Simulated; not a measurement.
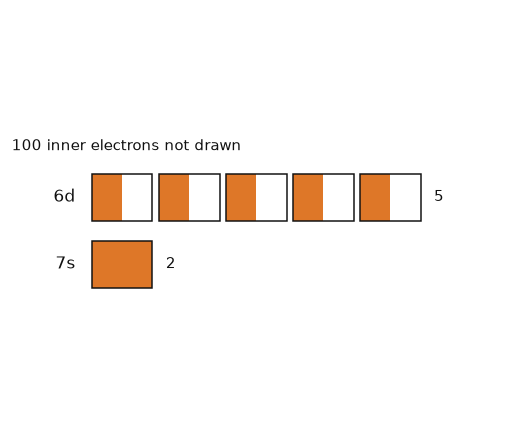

Fig. 1: The outer shells as the input fills them: a box for each of the 2l + 1 orbitals, shaded by the share of the shell that is filled, with the electron count at the right.

## Atomic calculation, with input and output: Bh

- system: a free Bh atom in the configuration [Rn] 5f14 6d5 7s2 (high spin).
- method: non-relativistic Kohn-Sham, exchange-only PBE, spin-polarised, spherical densities, point nucleus (the in-house radial solver)

### Results in brief

- outcome: converged
- total energy: −36732.4357 hartree
- kinetic energy: 36732.4357 hartree
- electron–nucleus energy: −87139.7234 hartree
- Hartree energy: 14226.0207 hartree
- exchange–correlation energy: −551.168774 hartree
- radius at density 0.001 e/bohr³: 5.09 bohr
- SCF iterations: 14
- hardware: 1 CPU thread, shared host

### Remarks

Relativity is left out, which matters for an atom this heavy.

### Input file
```
Z 107
configuration [Rn] 5f14 6d5 7s2
relativity non-relativistic
functional pbe,
spin polarised
nucleus point
```

Energies in input and log are in hartree, lengths in bohr.

### Output
```
1s      1   1.0000       -5051.95351439
2s      1   1.0000        -903.48412280
2p      1   3.0000        -878.55360761
3s      1   1.0000        -239.31438817
3p      1   3.0000        -226.69790744
3d      1   5.0000        -203.11366295
4s      1   1.0000         -65.40245496
4p      1   3.0000         -59.26503913
4d      1   5.0000         -47.73883265
4f      1   7.0000         -31.52775398
5s      1   1.0000         -15.06000288
5p      1   3.0000         -12.44694018
5d      1   5.0000          -7.73665014
5f      1   7.0000          -1.88052155
6s      1   1.0000          -2.20437108
6p      1   3.0000          -1.42278809
6d      1   5.0000          -0.28406357
7s      1   1.0000          -0.16379448
1s      2   1.0000       -5051.95360301
2s      2   1.0000        -903.47847724
2p      2   3.0000        -878.54925157
3s      2   1.0000        -239.31252597
3p      2   3.0000        -226.69619951
3d      2   5.0000        -203.11048962
4s      2   1.0000         -65.39932074
4p      2   3.0000         -59.26160747
4d      2   5.0000         -47.73457076
4f      2   7.0000         -31.52376700
5s      2   1.0000         -15.05226254
5p      2   3.0000         -12.43929240
5d      2   5.0000          -7.72815854
5f      2   7.0000          -1.86158547
6s      2   1.0000          -2.11449335
6p      2   3.0000          -1.31735291
6d      2   0.0000          -0.16410599
7s      2   1.0000          -0.11299948
Etot -36732.43574356388
Ekin 36732.435737962005
Encl -87139.72343188176
Eh 14226.020724165053
Exc -551.1687738091707
err 1.4400058483584666e-08
it 14
```

### Orbitals

```csv
orbital,occupation,energy (eV),⟨r⟩ (bohr),outer maximum (bohr)
1s down,1,−137470.7,0.01412,0.00938
1s up,1,−137470.7,0.01412,0.00938
2s up,1,−24585.1,0.05876,0.0505
2s down,1,−24584.9,0.05876,0.0505
2p up,3,−23906.7,0.04946,0.0390
2p down,3,−23906.5,0.04946,0.0390
3s up,1,−6512.1,0.1446,0.135
3s down,1,−6512.0,0.1446,0.135
3p up,3,−6168.8,0.1366,0.126
3p down,3,−6168.7,0.1366,0.126
3d up,5,−5527.0,0.1177,0.0979
3d down,5,−5526.9,0.1177,0.0979
4s up,1,−1779.7,0.3006,0.289
4s down,1,−1779.6,0.3006,0.289
4p up,3,−1612.7,0.2978,0.285
4p down,3,−1612.6,0.2978,0.285
4d up,5,−1299.0,0.2895,0.271
4d down,5,−1298.9,0.2895,0.271
4f up,7,−857.914,0.2686,0.223
4f down,7,−857.805,0.2686,0.223
5s up,1,−409.804,0.5955,0.572
5s down,1,−409.593,0.5955,0.572
5p up,3,−338.698,0.6122,0.583
5p down,3,−338.490,0.6122,0.583
5d up,5,−210.525,0.6543,0.606
5d down,5,−210.294,0.6539,0.606
6s up,1,−59.984,1.307,1.20
6s down,1,−57.538,1.294,1.19
5f up,7,−51.172,0.7907,0.664
5f down,7,−50.656,0.7854,0.664
6p up,3,−38.716,1.444,1.29
6p down,3,−35.847,1.428,1.27
6d up,5,−7.730,2.032,1.62
6d down,0,−4.466,2.142,1.60
7s up,1,−4.457,3.662,3.07
7s down,1,−3.075,4.187,3.38
```

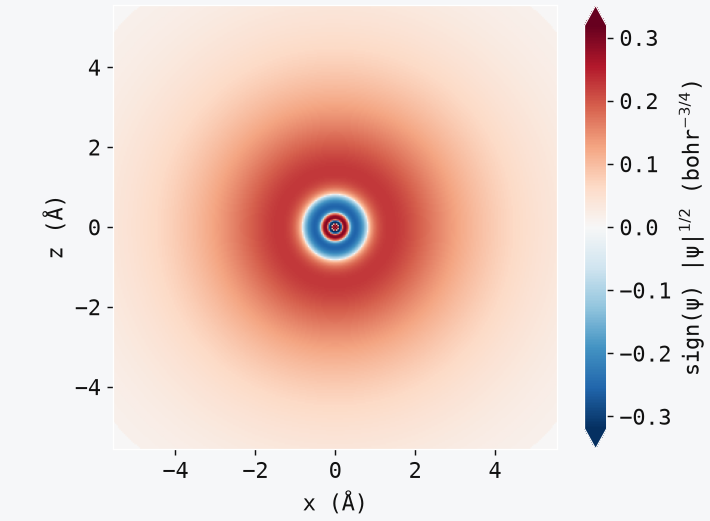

Fig. 2: The 7s orbital of down spin. In the xz plane through the nucleus, the colour gives the signed square root of ψ. (1 bohr = 0.529 Å.) The radial function comes from the spherical calculation and is multiplied by a real spherical harmonic; the overall sign is chosen so that the largest lobe of P(r) is positive. It has no angular node and 6 radial nodes, at r = 0.0178, 0.0654, 0.158, 0.332, 0.678 and 1.55 bohr; only the outer 2 can be made out at this scale. The outermost maximum of P² lies at 3.38 bohr, ⟨r⟩ = 4.19 bohr, 90 % of the charge lies within 6.35 bohr, and the eigenvalue is −3.07 eV, with 1 electron in the shell for this spin.

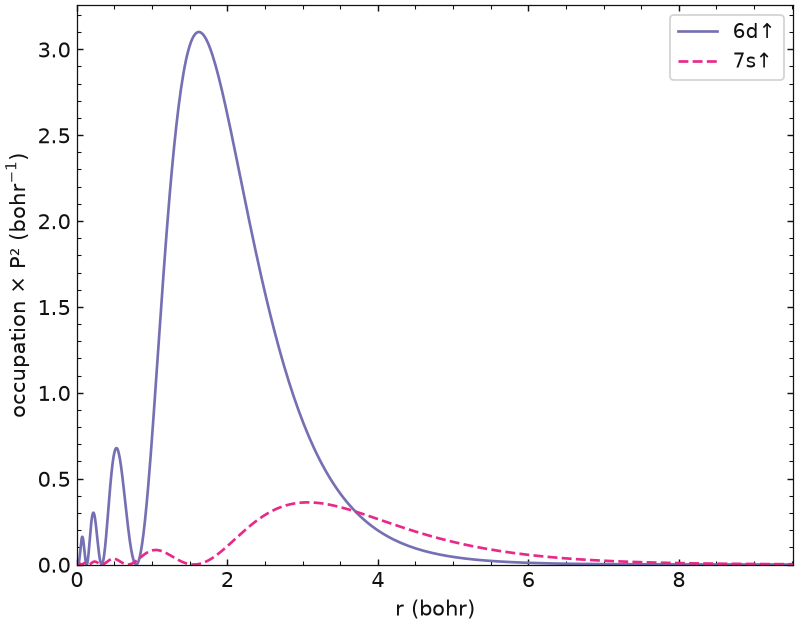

Fig. 3: The radial probability densities P² of 7s up and 6d up, each times its occupation. 6d up: outer maximum at 1.62 bohr, ⟨r⟩ = 2.03 bohr, 3 nodes, eigenvalue −7.73 eV; 7s up: outer maximum at 3.07 bohr, ⟨r⟩ = 3.66 bohr, 6 nodes, eigenvalue −4.46 eV. The innermost lobes are too small to be seen at this scale.

The run behind this took 0.25 s (wall time) on one thread (processor not recorded).
